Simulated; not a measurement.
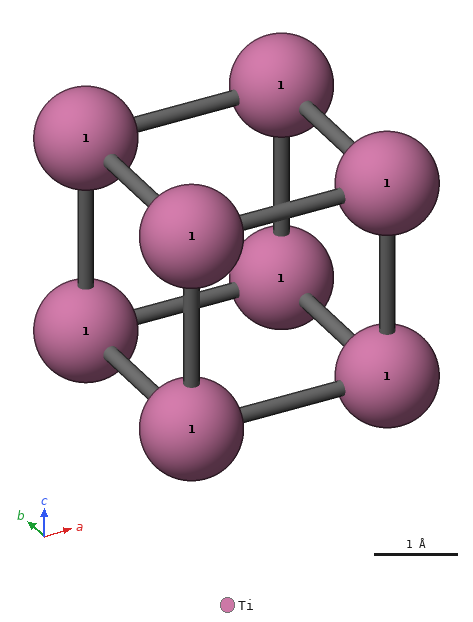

**Figure 1.** The input geometry (ball-and-stick view of the cell of the calculation, seen at an oblique angle; atoms are numbered from 1 in the order of the input). Near neighbours in the crystal (not all of them lie inside the picture): Ti has 6 Ti at 2.68 Å.

**Ti: field-gradient calculation**

Ti (Pm-3m, 1 atom in the cell), computed with DFT, PBE, all-electron PAW with datasets made for the crystal, scalar-relativistic, no spin polarisation.

Its volume is 1.05 times that of the source entry. It belongs to a series of runs on one base structure; here: volume scaled by 1.05, crystal datasets. Figures and captions count atoms from 1; the log counts them from 0 in places.

## Input
```yaml
crystal:
  lattice:
    - [2.6837543869, 0.0, 0.0]
    - [0.0, 2.6837543869, 0.0]
    - [0.0, 0.0, 2.6837543869]
  atoms:
    - { symbol: Ti, position: [0.0, 0.0, 0.0] }
kpoints:
  mp_grid: { grid: [15, 15, 15] }
scf:
  occupations: { method: fermi_dirac, width: 0.05 }
hamiltonian:
  xc: pbe
  pseudopotentials: { kind: all_electron, datasets: crystal }
output:
  forces: true
  stress: true
  eigenvalues: true
  efg: { contact_densities: true }
```

## What the program printed
```
hamiltonian.pseudopotentials.datasets: crystal makes datasets for this crystal and solves the spheres of its atoms anew in each pass: cutoff 260.0 eV, the density's 1040.0 eV; recipe 4d5dd5db99af.33, for an error of 0.50 meV an atom under PBE, 0.5 meV for the cell; an energy difference from a run of another recipe may be off by several times the error for the cell, under r2SCAN by more, where some 0.1 meV an atom stays at smaller errors; Ti in spheres of 1.339 Å, 4 of its electrons in bands, 8 on its site; only band paths and densities of states list, in semicore columns, the levels of the semicore shells that are solved separately: 3s of Ti, 3p of Ti
band count auto-derived: 7 (N_el = 4.0; filled up to band 2; 6 by the electrons, moments and atoms)
Engine: dft, x86_64-unknown-linux-gnu
Pseudopotentials: kind: all_electron
Pseudopotential: Ti, paw, valence charge 12, recommended cutoff 260 eV (normal), crystal/all_electron/pbe/scalar/gaussian/Ti, Koelling and Harmon's equation, gaussian nucleus
Functional definition: PBE
  parameter kappa = 0.804
  parameter beta = 0.06672455060314922
  exchange = pbe_x(kappa = kappa, mu = beta*pi^2/3)
  correlation = pbe_c(beta = beta)
Crystal: 1 atoms, lattice volume = 19.330 Å³
Basis set: ecut = 260 eV, 179 PW (Γ), exchange–correlation on 30×30×30 points (8 copies of the dense FFT grid, shifted against one another)
Bands: 7, of which v1, the nominal top of the filled ones, is band 2 counted from 1 (1 counted from 0)
Symmetry: 48 space group operations
Space group: Pm-3m (ITA 221), of the structure as read, at distance tolerance 2.7e-5 Å
k-points: 120 of 3375
Non-local potential: Ti, projectors of the file, l = 0: 1, l = 1: 1, l = 2: 2
PAW form: soft (Blöchl's): semilocal exchange-correlation on the pseudo side does not see the compensation charge
PAW one-centre angular grid: Ti, 590 points (default); XC on its mesh's 1943 points in the sphere
Initial density: superposition of atomic densities (neutral atoms: chi_scale 0, normalization atom)
Initial wavefunctions: pseudopotential atomic-orbital guess
Functional: x = pbe(κ = 0.804, μ = 0.2195149727645171), c = pbe(β = 0.06672455060314922)
iter 1 solved again at ethr=3.81e-3 eV; its pass at ethr=1.00e-1 eV (dr2=1.52e-1 eV) is discarded
SCF iter   1: F=—  HF=-23232.533882 eV  |F-HF|=—  |Δ(HF+E_count)|=         —  Δρ=3.38e-2  dr2=1.51e-1  ethr=3.81e-3  ⟨swp⟩=2.4  Hψ=5217  notcnv=0
preconditioner: auto → none  [metal: Δε(μ)=0.015 eV  Ē_g=5.141 eV  σ=0.050 eV  W_gap=0.08  n_scr=0 (ndim 8)  ℏωp=16.9 eV  f_vac=0.000  D(μ)=2.80/eV (n_scr^D=32)]
SCF iter   2: F=—  HF=-23232.493434 eV  |F-HF|=—  |Δ(HF+E_count)|=   4.04e-2  Δρ=1.58e-2  dr2=2.44e-2  ethr=3.78e-3  ⟨swp⟩=3.0  Hψ=2071  notcnv=0  defer=1
SCF iter   3: F=—  HF=-23232.491730 eV  |F-HF|=—  |Δ(HF+E_count)|=   1.70e-3  Δρ=6.27e-3  dr2=3.16e-3  ethr=6.10e-4  ⟨swp⟩=2.2  Hψ=2552  notcnv=0  defer=4
iter 4 solved again at ethr=2.59e-6 eV; its pass at ethr=7.91e-5 eV (dr2=1.04e-4 eV) is discarded
SCF iter   4: F=—  HF=-23232.489731 eV  |F-HF|=—  |Δ(HF+E_count)|=   2.00e-3  Δρ=8.33e-4  dr2=1.22e-4  ethr=2.59e-6  ⟨swp⟩=2.7  Hψ=3670  notcnv=0
eigensolver tolerance schedule calibrated: the retry pair's looser diagonalisation under-reported the residual by θ = 0.15 (0.10/decade); ethr = c·dr2/N_el runs at the constant in force after the calibration composes with the one it found (an armed cap, an earlier calibration), c = 9.9e-2
SCF iter   5: F=—  HF=-23232.489747 eV  |F-HF|=—  |Δ(HF+E_count)|=   1.50e-5  Δρ=2.34e-4  dr2=6.40e-6  ethr=2.59e-6  ⟨swp⟩=2.0  Hψ=1156  notcnv=0
SCF iter   6: F=—  HF=-23232.489748 eV  |F-HF|=—  |Δ(HF+E_count)|=   1.11e-6  Δρ=7.74e-5  dr2=1.26e-6  ethr=1.58e-7  ⟨swp⟩=2.9  Hψ=1342  notcnv=0
SCF iter   7: F=-23232.489747 eV  HF=-23232.489747 eV  |F-HF|=9.25e-9  |Δ(HF+E_count)|=   2.56e-7  Δρ=7.87e-6  dr2=1.26e-8  ethr=3.11e-8  ⟨swp⟩=2.2  Hψ=1175  notcnv=0
SCF 1 converged in 7 iterations: F = -23232.489748 eV  dr2 = 1.26e-8
  Residual-converged pass: ⟨swp⟩=4.7  Hψ=1796  notcnv=0  max |occ|·‖R‖ = 3.7e-6 eV (tolerance 3.7e-6 eV)  dr2=9.56e-9  dr2_onsite=2.92e-9  max |Δocc| = 1.2e-8
  greatest PAW one-centre occupation: 0.305 electrons in one spin orbital (limit 2), on the Ti atom at site 0 (counted from 0), in its partial waves of l = 2
SCF converged after 7 iterations
Free energy (F): -23232.489748 eV
Harris-Foulkes:  -23232.489748 eV  (|F-HF|=9.25e-9)
Internal energy: -23232.468475 eV  (E = F + TS)
E sigma→0 (E₀):  -23232.479112 eV
Entropy (-TS):   -0.021273 eV (-21.273 meV/atom)
Past the cutoff: the bands carry plane waves up to 1.75 times it, of which those up to 1.5 times it add -0.000221 eV an atom, each by itself; the spheres take 0.000136 eV an atom off the energy for waves past 1.75 times it
By the cutoff:   a pressure is off by up to 0.006 GPa (1.2 times the spheres' own share and the shells' term, over an atom's volume, and 0.004 GPa: a bound that held against runs at twice the plane waves)
Past the cutoffs: a stress includes 0.0046 GPa for waves and charges beyond them, in addition to the slope of what the spheres take
In the spheres:  the bands' charges fall short by 4.7e-7 e at most (sound up to 1e-3), those of shells solved beside the bands by 5.3e-7 e (sound up to 5e-4)
Fermi energy:    11.944832 eV
--- Per-component energies (eV) ---
  E_band       = 42.435878
  E_kinetic    = 43.804618
  E_local      = -651.691233  (includes V_loc(G=0)·N_el)
  E_nonlocal   = 31.308998
  E_hartree    = 347.708721
  E_xc         = -54.666241
  E_vxc        = -58.137094  (∫ρ·V_xc dr)
  E_paw        = -23862.418999  (= ΣΔE_a)
  E_vpaw       = -2027.838685  (= ΣTr[D̂ρ^β])
  E_ewald      = -1096.090468
  E_smearing   = -0.021273  (= −TS)
  E_closure    = 2009.576131  (closes the sum)
  Σ components = -23232.489748   (vs F -23232.489748, Δ=0.00e0)
  The terms above E_closure are by the made datasets' own strengths, without shells solved beside the bands.
--- Forces (eV/Å), atoms counted from 1 ---
  atom   1  Ti     0.00000000     0.00000000     0.00000000
  max |Σ_I F_I| component: 1.74e-30 eV/Å
--- Stress (GPa, compression-positive) ---
       -3.435256      -0.000000       0.000000
       -0.000000      -3.435256       0.000000
        0.000000       0.000000      -3.435256
  P = ⅓ Tr σ = -3.4353 GPa (-34.353 kbar)
  It holds what live shells' own plane waves past their cutoff add
--- PAW observables at the nuclei: V_zz in 10²¹ V/m², potentials from the cell's mean, atoms counted from 1 ---
  atom   1  Ti V_zz =    -0.000000   η = 0.0000   by run symmetry: forbidden
            electrostatic potential = -2529.425887 V   contact ρ = 56837.317285 e/Å³
--- Band table (eV; the first three rows and the last of 120) ---
  k-point 0: bands = ["6.3836", "10.7665", "10.7665", "15.6607", "15.6607"]
  k-point 1: bands = ["6.4937", "10.7931", "10.8424", "15.5703", "15.5703"]
  k-point 2: bands = ["6.8143", "10.8694", "11.0570", "15.3250", "15.3250"]
  k-point 119: bands = ["10.8916", "10.9635", "10.9635", "16.6508", "16.6508"]
```

## Results in brief

```tsv
quantity	value
outcome	converged
space group (tolerance 0.01 Å)	Pm-3m (221)
electrons in bands (core shells apart)	4
free energy	−23232.4897 eV
Fermi energy	11.945 eV
pressure	−3.44 GPa
field gradient V_zz (10²¹ V/m²)	zero at all sites
largest force (length of the vector)	under 0.001 eV/Å
hardware	1 thread of an x86-64 CPU, shared host
wall time	1.4 s
peak memory	0.37 GiB
```
